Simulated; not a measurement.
# Amorphous Ge₂Sb₂Te₅ with 8 at. % N: density of states by PBE and r²SCAN

Amorphous Ge₂Sb₂Te₅ with 8 at. % N. The cell has 78 atoms. It was melted and quenched with a machine-learned potential, then relaxed with PBE. The same atoms were then run with PBE and r²SCAN, each at the Γ point alone. Each curve has its zero at its own highest filled level.

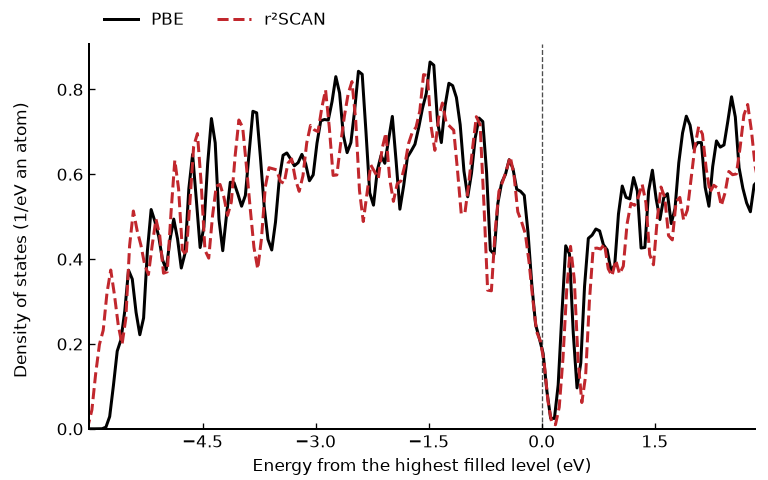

```
functional  gap (eV)
       PBE      0.29
    r²SCAN      0.33
```

From PBE to r²SCAN the gap grows by 0.04 eV, from 0.29 to 0.33 eV. Spin–orbit coupling is left out.

Values given without a source come from calculations.

Run times and hardware (SCF and DOS, Ge8Sb8Te20N3, 78 atoms, k-mesh 1×1×1), all on 4 threads of Arm Neoverse V2, shared host:

| level | cutoff | wall time |
| --- | --- | --- |
| PBE+D3(BJ) | 420 eV | 53 s |
| r2SCAN+D3(BJ) | 500 eV | 2 min |
